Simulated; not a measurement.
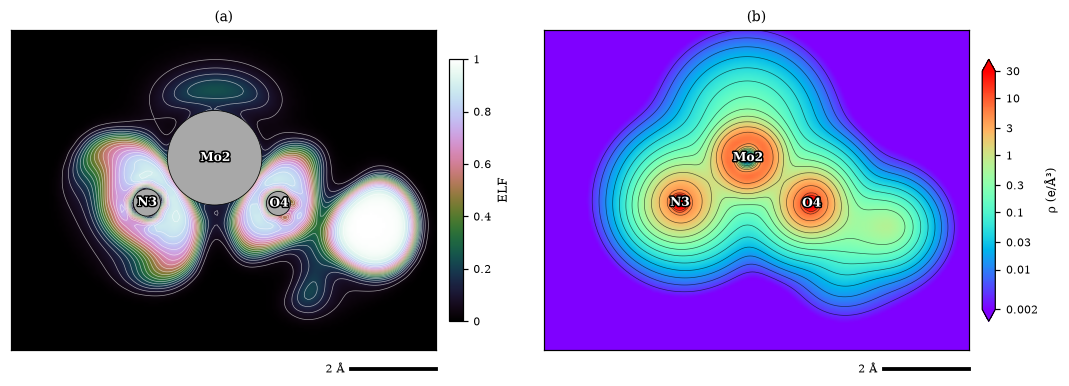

Figure 1: CH₅MoNOS₂. (a) electron localisation function; (b) electron density on the plane of atoms N3, Mo2 and O4. Grey discs cover the atomic cores in the ELF map.

Geometry: PBE0-D4/def2-SVP; core potentials replace the inner electrons of Mo.

Level of theory: isolated molecule in a Gaussian basis; Kohn-Sham density functional theory, functional PBE0.

Input file:

```
crystal:
  periodic: [false, false, false]
  atoms:
    - {symbol: C, position_ang: [-0.538925, -1.197753, 1.616022]}
    - {symbol: Mo, position_ang: [0.519875, 0.893724, -0.337948]}
    - {symbol: N, position_ang: [0.254712, 0.375812, -2.154319]}
    - {symbol: O, position_ang: [0.382906, -0.557526, 0.785828]}
    - {symbol: S, position_ang: [2.442987, 1.754310, -0.173679]}
    - {symbol: S, position_ang: [-1.002438, 2.262809, 0.173791]}
    - {symbol: H, position_ang: [-0.018798, -1.581352, 2.508564]}
    - {symbol: H, position_ang: [-1.000456, -2.048138, 1.086460]}
    - {symbol: H, position_ang: [-1.333362, -0.500515, 1.933803]}
    - {symbol: H, position_ang: [-0.651469, 0.369069, -2.614640]}
    - {symbol: H, position_ang: [1.010267, 0.172558, -2.803182]}
basis:
  gaussian:
    orbitals: def2-SVPD
hamiltonian:
  xc: pbe0
output: {forces: true, orbitals: {seedname: orbitals}}
```

Run with:

```sh
dft run input.yaml --threads 2 --pin off --max-ram 6090MiB --events-out events.jsonl --progress --plain --runs-dir runs
```

Describe what can be read from this map.

Answer. The plane passes through Mo, N and O nuclei.
Mo–O (1.84 Å): the density is about 1.2 e/Å³ at the midpoint; the ELF peaks at about 0.80 in the valence shell of O, 0.5 Å from its nucleus, and drops to about 0.25 between the two atoms.
Mo–N (1.91 Å): the density is about 1.2 e/Å³ at the midpoint; the ELF peaks at about 0.90 in the valence shell of N, 0.6 Å from its nucleus, and is about 0.35 at the midpoint.

Cost: the run behind this (11 atoms in its input) took 12 s (wall time) on 2 threads of Arm Neoverse V1. The host was shared with other jobs. The program was a development build.
